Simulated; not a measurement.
# Pulling apart: O, between Ni (111) faces with pyramids, part 3 of 7

When does the contact break, and what does it conduct before?

DFT PBE, plane waves, PAW; relaxation of a junction, electrodes held but for their tips (the session's first sound run).

So far, conductance of the junction (G₀): step 3 (transmission, displacement 0 Å) 0.894.

**4. Relaxing the junction, displacement 0.3 Å**

This step: DFT PBE, plane waves, PAW; relaxation of a junction, electrodes held but for their tips.

The electrodes are moved to a displacement of 0.3 Å, starting from the last relaxed geometry, with the added length put in thirds behind each tip atom and into one gap between the tips; the free atoms then relax.

The cell differs from the one that the last finished run ended in (c 21.616 → 21.916 Å).

input.yaml

```yaml
crystal:
  lattice:
    - [7.4670476093, 0.0, 0.0]
    - [3.7335238047, 6.4666529209, 0.0]
    - [0.0, 0.0, 21.9159383153]
  atoms:
    - { symbol: Ni, position: [0.722222222, 0.722222222, 0.0], spin: 0.66 }
    - { symbol: Ni, position: [0.722222222, 0.055555556, 0.0], spin: 0.66 }
    - { symbol: Ni, position: [0.722222222, 0.388888889, 0.0], spin: 0.66 }
    - { symbol: Ni, position: [0.055555556, 0.722222222, 0.0], spin: 0.66 }
    - { symbol: Ni, position: [0.055555556, 0.055555556, 0.0], spin: 0.63 }
    - { symbol: Ni, position: [0.055555556, 0.388888889, 0.0], spin: 0.63 }
    - { symbol: Ni, position: [0.388888889, 0.722222222, 0.0], spin: 0.66 }
    - { symbol: Ni, position: [0.388888889, 0.055555556, 0.0], spin: 0.63 }
    - { symbol: Ni, position: [0.388888889, 0.388888889, 0.0], spin: 0.66 }
    - { symbol: Ni, position: [0.833333333, 0.833333333, 0.092730365], spin: 0.68 }
    - { symbol: Ni, position: [0.833333333, 0.166666667, 0.092730365], spin: 0.67 }
    - { symbol: Ni, position: [0.833333333, 0.5, 0.092730365], spin: 0.67 }
    - { symbol: Ni, position: [0.166666667, 0.833333333, 0.092730365], spin: 0.67 }
    - { symbol: Ni, position: [0.166666667, 0.166666667, 0.092730365], spin: 0.67 }
    - { symbol: Ni, position: [0.166666667, 0.5, 0.092730365], spin: 0.67 }
    - { symbol: Ni, position: [0.5, 0.833333333, 0.092730365], spin: 0.67 }
    - { symbol: Ni, position: [0.5, 0.166666667, 0.092730365], spin: 0.67 }
    - { symbol: Ni, position: [0.5, 0.5, 0.092730365], spin: 0.7 }
    - { symbol: Ni, position: [0.944444444, 0.944444444, 0.185460729], spin: 0.73 }
    - { symbol: Ni, position: [0.944444444, 0.277777778, 0.185460729], spin: 0.68 }
    - { symbol: Ni, position: [0.944444444, 0.611111111, 0.185460729], spin: 0.73 }
    - { symbol: Ni, position: [0.277777778, 0.944444444, 0.185460729], spin: 0.68 }
    - { symbol: Ni, position: [0.277777778, 0.277777778, 0.185460729], spin: 0.68 }
    - { symbol: Ni, position: [0.277777778, 0.611111111, 0.185460729], spin: 0.67 }
    - { symbol: Ni, position: [0.611111111, 0.944444444, 0.185460729], spin: 0.73 }
    - { symbol: Ni, position: [0.611111111, 0.277777778, 0.185460729], spin: 0.67 }
    - { symbol: Ni, position: [0.611111111, 0.611111111, 0.185460729], spin: 0.67 }
    - { symbol: Ni, position: [0.394509976, 0.394509976, 0.275375177], spin: 0.9 }
    - { symbol: Ni, position: [0.710980047, 0.394509976, 0.275375177], spin: 0.9 }
    - { symbol: Ni, position: [0.394509976, 0.710980047, 0.275375177], spin: 0.9 }
    - { symbol: Ni, position: [0.5, 0.5, 0.371445069], spin: 0.8 }
    - { symbol: O, position: [0.5, 0.5, 0.451353373], spin: 0.26 }
    - { symbol: Ni, position: [0.5, 0.5, 0.535824567], spin: 0.8 }
    - { symbol: Ni, position: [0.605490024, 0.605490024, 0.631894459], spin: 0.9 }
    - { symbol: Ni, position: [0.289019953, 0.605490024, 0.631894459], spin: 0.9 }
    - { symbol: Ni, position: [0.605490024, 0.289019953, 0.631894459], spin: 0.9 }
    - { symbol: Ni, position: [0.388888889, 0.388888889, 0.721808906], spin: 0.67 }
    - { symbol: Ni, position: [0.388888889, 0.722222222, 0.721808906], spin: 0.67 }
    - { symbol: Ni, position: [0.388888889, 0.055555556, 0.721808906], spin: 0.73 }
    - { symbol: Ni, position: [0.722222222, 0.388888889, 0.721808906], spin: 0.67 }
    - { symbol: Ni, position: [0.722222222, 0.722222222, 0.721808906], spin: 0.68 }
    - { symbol: Ni, position: [0.722222222, 0.055555556, 0.721808906], spin: 0.68 }
    - { symbol: Ni, position: [0.055555556, 0.388888889, 0.721808906], spin: 0.73 }
    - { symbol: Ni, position: [0.055555556, 0.722222222, 0.721808906], spin: 0.68 }
    - { symbol: Ni, position: [0.055555556, 0.055555556, 0.721808906], spin: 0.73 }
    - { symbol: Ni, position: [0.5, 0.5, 0.814539271], spin: 0.7 }
    - { symbol: Ni, position: [0.5, 0.833333333, 0.814539271], spin: 0.67 }
    - { symbol: Ni, position: [0.5, 0.166666667, 0.814539271], spin: 0.67 }
    - { symbol: Ni, position: [0.833333333, 0.5, 0.814539271], spin: 0.67 }
    - { symbol: Ni, position: [0.833333333, 0.833333333, 0.814539271], spin: 0.67 }
    - { symbol: Ni, position: [0.833333333, 0.166666667, 0.814539271], spin: 0.67 }
    - { symbol: Ni, position: [0.166666667, 0.5, 0.814539271], spin: 0.67 }
    - { symbol: Ni, position: [0.166666667, 0.833333333, 0.814539271], spin: 0.67 }
    - { symbol: Ni, position: [0.166666667, 0.166666667, 0.814539271], spin: 0.68 }
    - { symbol: Ni, position: [0.611111111, 0.611111111, 0.907269635], spin: 0.66 }
    - { symbol: Ni, position: [0.611111111, 0.944444444, 0.907269635], spin: 0.63 }
    - { symbol: Ni, position: [0.611111111, 0.277777778, 0.907269635], spin: 0.66 }
    - { symbol: Ni, position: [0.944444444, 0.611111111, 0.907269635], spin: 0.63 }
    - { symbol: Ni, position: [0.944444444, 0.944444444, 0.907269635], spin: 0.63 }
    - { symbol: Ni, position: [0.944444444, 0.277777778, 0.907269635], spin: 0.66 }
    - { symbol: Ni, position: [0.277777778, 0.611111111, 0.907269635], spin: 0.66 }
    - { symbol: Ni, position: [0.277777778, 0.944444444, 0.907269635], spin: 0.66 }
    - { symbol: Ni, position: [0.277777778, 0.277777778, 0.907269635], spin: 0.66 }
magnetization:
  spin_polarized: true
kpoints:
  mp_grid: { grid: [2, 2, 1] }
scf:
  occupations: { method: fermi_dirac, width: 0.1 }
hamiltonian:
  xc: pbe
relax:
  constraints:
    - { sites: [0, 1, 2, 3, 4, 5, 6, 7, 8, 9, 10, 11, 12, 13, 14, 15, 16, 17, 18, 19, 20, 21, 22, 23, 24, 25, 26, 36, 37, 38, 39, 40, 41, 42, 43, 44, 45, 46, 47, 48, 49, 50, 51, 52, 53, 54, 55, 56, 57, 58, 59, 60, 61, 62] }
  f_tol: 0.05
  max_steps: 45
```

The run is started by

```sh
dft run input.yaml --threads 16 --pin off --max-ram 61440MiB --backend cuda --events-out ev --progress --plain --runs-dir out
```

Numbers of over 12 decimals in the logs are rounded to 6 here.

Log:

```text
[...]
Crystal: 63 atoms, lattice volume = 1058.251 Å³
Basis set: ecut = 420 eV, 20737 PW (Γ), exchange–correlation on 100×100×300 points (8 copies of the dense FFT grid, shifted against one another)
Bands: 700, of which v1, the nominal top of the filled ones, is band 561 counted from 1 (560 counted from 0)
Symmetry: 6 space group operations
[...]
k-points: 2 of 4
[...]
Starting moments: Σ|m| = 43.58 μB on 63 of 63 sites
[...]
- { symbol: Ni, position: [0.055556, 0.722222222, 0.0] }
    - { symbol: Ni, position: [0.055556, 0.055556, 0.0] }
    - { symbol: Ni, position: [0.055556, 0.388889, 0.0] }
    - { symbol: Ni, position: [0.388889, 0.722222222, 0.0] }
    - { symbol: Ni, position: [0.388889, 0.055556, 0.0] }
[...]
- { symbol: O, position: [0.5, 0.500000, 0.453643] }
[...]
- { symbol: Ni, position: [0.944444, 0.277778, 0.907270] }
    - { symbol: Ni, position: [0.277778, 0.611111111, 0.907270] }
    - { symbol: Ni, position: [0.277778, 0.944444, 0.907270] }
    - { symbol: Ni, position: [0.277778, 0.277778, 0.907270] }
[key lines of the parts left out:]
SCF converged after 22 iterations
```

Wall time 26 s (1 × NVIDIA GB200 with 16 threads of Arm Neoverse V2, shared host); peak memory 2 GiB.

The steps of the relaxation:

```tsv
step	energy less that of the first step (eV)	largest force component (eV/Å)
1	0.0000	0.8715
2	-0.0162	0.7086
3	-0.0377	0.1462
4	-0.0385	0.0084
```

Forces are held to the 6 operations that the run works with; a distortion that breaks them can't arise in this run.

The atoms that moved most (Å):

```tsv
atom	dx	dy	dz	length
O32	0.000	0.000	0.050	0.050
Ni28	0.007	0.004	0.026	0.027
Ni29	-0.007	0.004	0.026	0.027
Ni30	0.000	-0.008	0.026	0.027
Ni34	-0.007	-0.004	-0.025	0.027
Ni36	0.000	0.008	-0.025	0.027
Ni35	0.007	-0.004	-0.025	0.027
Ni31	0.000	0.000	0.020	0.020
```

By hand: the energy changes by +0.4236 eV over 0.30 Å, a mean force of 1.412 eV/Å × 1.602 = 2.26 nN, on the relaxations' thin mesh.

The largest force component on a free atom ends at 0.008 eV/Å, under the limit of 0.05. The apex atoms end 3.56 Å apart, and their nearest bridge atoms lie at 1.78 Å (Ni–O) and 1.78 Å (Ni–O).

**5. Transmission between the leads, displacement 0.3 Å**

This step: DFT PBE, plane waves, PAW; transmission of a junction between electrodes.

The transmission is computed for this geometry in the same way.

input.yaml

```yaml
crystal:
  lattice:
    - [7.4670476093, 0.0, 0.0]
    - [3.7335238047, 6.4666529209, 0.0]
    - [0.0, 0.0, 21.9159383153]
  atoms:
    - { symbol: Ni, position: [0.722222222, 0.722222222, 0.0], spin: 0.67 }
    - { symbol: Ni, position: [0.722222222, 0.055555556, 0.0], spin: 0.67 }
    - { symbol: Ni, position: [0.722222222, 0.388888889, 0.0], spin: 0.67 }
    - { symbol: Ni, position: [0.055555556, 0.722222222, 0.0], spin: 0.67 }
    - { symbol: Ni, position: [0.0555555557, 0.0555555557, 0.0], spin: 0.67 }
    - { symbol: Ni, position: [0.0555555557, 0.3888888887, 0.0], spin: 0.67 }
    - { symbol: Ni, position: [0.388888889, 0.722222222, 0.0], spin: 0.67 }
    - { symbol: Ni, position: [0.3888888887, 0.0555555557, 0.0], spin: 0.67 }
    - { symbol: Ni, position: [0.388888889, 0.388888889, 0.0], spin: 0.67 }
    - { symbol: Ni, position: [0.8333333333, 0.8333333333, 0.092730365], spin: 0.67 }
    - { symbol: Ni, position: [0.833333333, 0.166666667, 0.092730365], spin: 0.67 }
    - { symbol: Ni, position: [0.833333333, 0.5, 0.092730365], spin: 0.67 }
    - { symbol: Ni, position: [0.166666667, 0.833333333, 0.092730365], spin: 0.67 }
    - { symbol: Ni, position: [0.1666666667, 0.1666666667, 0.092730365], spin: 0.67 }
    - { symbol: Ni, position: [0.166666667, 0.5, 0.092730365], spin: 0.67 }
    - { symbol: Ni, position: [0.5, 0.833333333, 0.092730365], spin: 0.67 }
    - { symbol: Ni, position: [0.5, 0.166666667, 0.092730365], spin: 0.67 }
    - { symbol: Ni, position: [0.5, 0.5, 0.092730365], spin: 0.67 }
    - { symbol: Ni, position: [0.9444444443, 0.9444444443, 0.185460729], spin: 0.67 }
    - { symbol: Ni, position: [0.944444444, 0.277777778, 0.185460729], spin: 0.67 }
    - { symbol: Ni, position: [0.9444444443, 0.6111111113, 0.185460729], spin: 0.67 }
    - { symbol: Ni, position: [0.277777778, 0.944444444, 0.185460729], spin: 0.67 }
    - { symbol: Ni, position: [0.277777778, 0.277777778, 0.185460729], spin: 0.67 }
    - { symbol: Ni, position: [0.277777778, 0.611111111, 0.185460729], spin: 0.67 }
    - { symbol: Ni, position: [0.6111111113, 0.9444444443, 0.185460729], spin: 0.67 }
    - { symbol: Ni, position: [0.611111111, 0.277777778, 0.185460729], spin: 0.67 }
    - { symbol: Ni, position: [0.611111111, 0.611111111, 0.185460729], spin: 0.67 }
    - { symbol: Ni, position: [0.3951083456, 0.3951083456, 0.2765491225], spin: 0.91 }
    - { symbol: Ni, position: [0.7097833089, 0.3951083456, 0.2765491225], spin: 0.91 }
    - { symbol: Ni, position: [0.3951083456, 0.7097833089, 0.2765491225], spin: 0.91 }
    - { symbol: Ni, position: [0.5, 0.5, 0.372365609], spin: 0.87 }
    - { symbol: O, position: [0.5, 0.5, 0.4536427161], spin: 0.3 }
    - { symbol: Ni, position: [0.5, 0.5, 0.5349329377], spin: 0.87 }
    - { symbol: Ni, position: [0.6048720757, 0.6048720757, 0.6307395881], spin: 0.91 }
    - { symbol: Ni, position: [0.2902558487, 0.6048720757, 0.6307395881], spin: 0.91 }
    - { symbol: Ni, position: [0.6048720757, 0.2902558487, 0.6307395881], spin: 0.91 }
    - { symbol: Ni, position: [0.388888889, 0.388888889, 0.721808906], spin: 0.67 }
    - { symbol: Ni, position: [0.388888889, 0.722222222, 0.721808906], spin: 0.67 }
    - { symbol: Ni, position: [0.3888888887, 0.0555555557, 0.721808906], spin: 0.67 }
    - { symbol: Ni, position: [0.722222222, 0.388888889, 0.721808906], spin: 0.67 }
    - { symbol: Ni, position: [0.722222222, 0.722222222, 0.721808906], spin: 0.67 }
    - { symbol: Ni, position: [0.722222222, 0.055555556, 0.721808906], spin: 0.67 }
    - { symbol: Ni, position: [0.0555555557, 0.3888888887, 0.721808906], spin: 0.67 }
    - { symbol: Ni, position: [0.055555556, 0.722222222, 0.721808906], spin: 0.67 }
    - { symbol: Ni, position: [0.0555555557, 0.0555555557, 0.721808906], spin: 0.67 }
    - { symbol: Ni, position: [0.5, 0.5, 0.814539271], spin: 0.67 }
    - { symbol: Ni, position: [0.5, 0.833333333, 0.814539271], spin: 0.67 }
    - { symbol: Ni, position: [0.5, 0.166666667, 0.814539271], spin: 0.67 }
    - { symbol: Ni, position: [0.833333333, 0.5, 0.814539271], spin: 0.67 }
    - { symbol: Ni, position: [0.8333333333, 0.8333333333, 0.814539271], spin: 0.67 }
    - { symbol: Ni, position: [0.833333333, 0.166666667, 0.814539271], spin: 0.67 }
    - { symbol: Ni, position: [0.166666667, 0.5, 0.814539271], spin: 0.67 }
    - { symbol: Ni, position: [0.166666667, 0.833333333, 0.814539271], spin: 0.67 }
    - { symbol: Ni, position: [0.1666666667, 0.1666666667, 0.814539271], spin: 0.67 }
    - { symbol: Ni, position: [0.611111111, 0.611111111, 0.907269635], spin: 0.67 }
    - { symbol: Ni, position: [0.6111111113, 0.9444444443, 0.907269635], spin: 0.67 }
    - { symbol: Ni, position: [0.611111111, 0.277777778, 0.907269635], spin: 0.67 }
    - { symbol: Ni, position: [0.9444444443, 0.6111111113, 0.907269635], spin: 0.67 }
    - { symbol: Ni, position: [0.9444444443, 0.9444444443, 0.907269635], spin: 0.67 }
    - { symbol: Ni, position: [0.944444444, 0.277777778, 0.907269635], spin: 0.67 }
    - { symbol: Ni, position: [0.277777778, 0.611111111, 0.907269635], spin: 0.67 }
    - { symbol: Ni, position: [0.277777778, 0.944444444, 0.907269635], spin: 0.67 }
    - { symbol: Ni, position: [0.277777778, 0.277777778, 0.907269635], spin: 0.67 }
magnetization:
  spin_polarized: true
kpoints:
  mp_grid: { grid: [4, 4, 1] }
scf:
  occupations: { method: fermi_dirac, width: 0.1 }
hamiltonian:
  xc: pbe
output:
  transmission:
    leads: [[54, 0]]
    e_range: [-0.42, 0.42]
    de: 0.035
    kmesh: [4, 4]
  write_potential: true
  write_density: true
  volumetric_format: npy
```

Log:

```text
[...]
Crystal: 63 atoms, lattice volume = 1058.251 Å³
Basis set: ecut = 420 eV, 20737 PW (Γ)
Bands: 700, of which v1, the nominal top of the filled ones, is band 561 counted from 1 (560 counted from 0)
Symmetry: 6 space group operations
[...]
k-points: 4 of 16 (time reversal used)
[...]
Starting moments: Σ|m| = 43.68 μB on 63 of 63 sites
[...]
SCF iter   1: F=—  HF=-362559.725187 eV  |F-HF|=—  |Δ(HF+E_count)|=         —  Δρ=4.51e-2 (↑3.75e-2 ↓4.51e-2)  dr2=2.31e2  dr2_m=8.39e0  M=48.157 μB ∫|m|=52.087 μB  β_m=0.30  ethr=3.10e-3  ⟨swp⟩=6.0  Hψ=21813  notcnv=0  defer=354
[...]
SCF iter   6: F=—  HF=-362599.519753 eV  |F-HF|=—  |Δ(HF+E_count)|=    5.10e0  Δρ=1.35e-2 (↑1.35e-2 ↓9.24e-3)  dr2=1.70e0  dr2_m=8.28e-1  M=47.067 μB ∫|m|=51.558 μB  β_m=0.20  ethr=3.10e-3  ⟨swp⟩=2.0  Hψ=6952  notcnv=0  defer=686
[...]
SCF iter  46: F=—  HF=-362613.409775 eV  |F-HF|=—  |Δ(HF+E_count)|=   2.79e-9  Δρ=3.52e-7 (↑2.56e-7 ↓3.52e-7)  dr2=4.45e-9  dr2_m=6.15e-10  M=42.409 μB ∫|m|=48.206 μB  β_m=0.09  ethr=1.86e-12  ⟨swp⟩=1.1  Hψ=5601  notcnv=0  defer=688
[...]
SCF iter  48: F=-362613.409775 eV  HF=-362613.409775 eV  |F-HF|=1.99e-8  |Δ(HF+E_count)|=   1.80e-9  Δρ=7.38e-7 (↑1.57e-7 ↓7.38e-7)  dr2=2.21e-8  dr2_m=9.99e-10  M=42.409 μB ∫|m|=48.206 μB  ethr=1.00e-12  ⟨swp⟩=10.1  Hψ=23948  notcnv=0
SCF 1 converged in 48 iterations: F = -362613.409775 eV  dr2 = 2.21e-8
[...]
SCF converged after 48 iterations
[...]
--- Transmission ---
  basis      : 421 plane waves across, 32 finite elements along
  points     : 4, standing for a mesh of 4 x 4
  on the GPU : 4 up, 4 down of these points
[...]
filled         : 5.3 meV under the level at which it is neutral
    channels       : 5.812500e0 up, 1.400000e1 down
[...]
junction   : crystal 0 to crystal 0, -0.33 to 19.56 Å
    transmission   : 3.960338e-1 up, 1.157706e0 down
[...]
resistance     : 6.4649e-3 Ω µm² beyond half of each lead's own
```

Elapsed: 1.9 min, on 1 × NVIDIA GB200 with 16 threads; peak memory 7.6 GiB; 17 min of CPU time.

This step gave:

```
energy at zero smearing                    : -362611.6492 eV
total moment                               : 42.41 μB
absolute moment                            : 48.25 μB
transmission at the Fermi level, spin up   : 0.3960
transmission at the Fermi level, spin down : 1.158
potential step in the lower lead           : 15 meV
conductance of the junction                : 0.8786 G₀
```

Transmission against energy, zero at the Fermi level:

```tsv
energy (eV)	spin up	spin down
-0.420	1.22	1.31
-0.350	0.885	2.37
-0.280	0.690	2.51
-0.210	0.537	1.72
-0.175	0.472	1.51
-0.105	0.404	1.29
-0.035	0.393	1.2
0.000	0.396	1.16
0.035	0.389	1.55
0.105	0.361	2.20
0.175	0.337	2.08
0.210	0.327	2
0.280	0.307	1.32
0.350	0.286	1.29
0.420	0.268	1.51
```

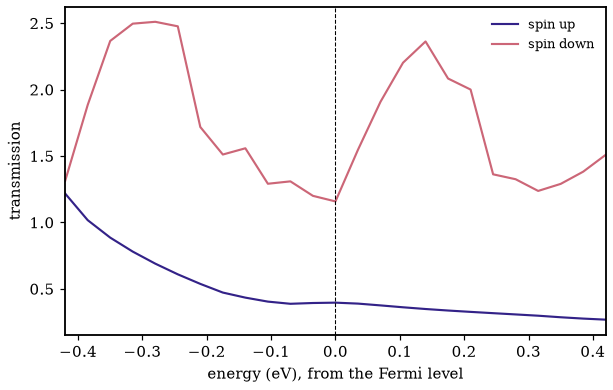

Transmission, plotted against energy.

Site moment by element, in μB:

```tsv
element	atoms	mean	spread (r.m.s.)	least	largest
Ni	62	0.713	0.074	0.660	0.903
O	1	0.298	0.000	0.298	0.298
```

The atoms farthest from the mean of their element:

```tsv
atom	x, y, z (Å)	site moment (μB)
Ni30	5.60, 4.59, 6.06	0.903
Ni28	4.43, 2.56, 6.06	0.903
Ni29	6.78, 2.56, 6.06	0.903
Ni35	4.43, 3.91, 13.82	0.903
Ni36	5.60, 1.88, 13.82	0.903
Ni34	6.77, 3.91, 13.82	0.903
Ni31	5.60, 3.23, 8.16	0.884
Ni33	5.60, 3.23, 11.72	0.884
```

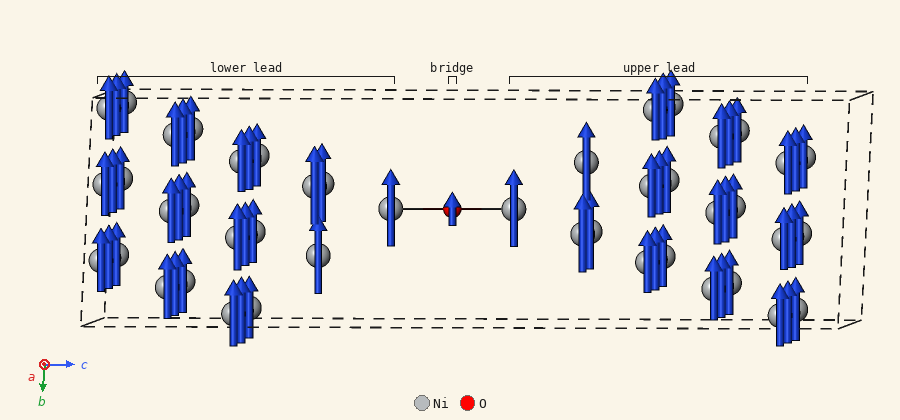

Site moment as arrows, the longest 0.903 μB. Up and down stand for the sign. Arrows give size and sign along the axis of quantisation, drawn up and down the page. Each arrow also spans its atom, so small moments look longer than they are.

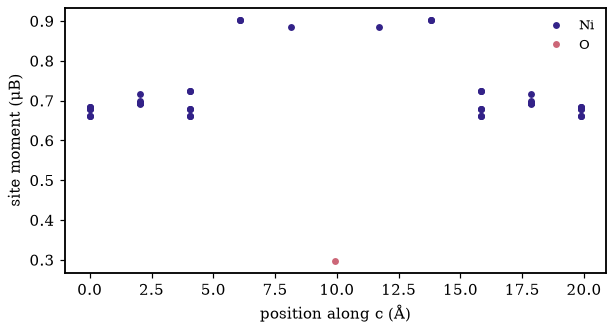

Site moment along the cell.

The conductance is 0.879 G₀. The conductance is 0.98 times that of the last run that gave one. The lead's Hamiltonian steps by 15.0 meV, which the program lets pass, though it counts in the error estimate. The largest term of the program's error estimate is 122 %, from band edges of the leads and from resonances.

(Continued in part 4 of 7.)

[Logs are printed without paths, hosts, clocks, repeated set-up lines and the standing remarks that a program may print on its own settings, such as how far it seeks lower states.]

[Hosts, paths, dates, database ids (printed as entryN), source tags and the programs' standing remarks are cut or masked in the printed files.]
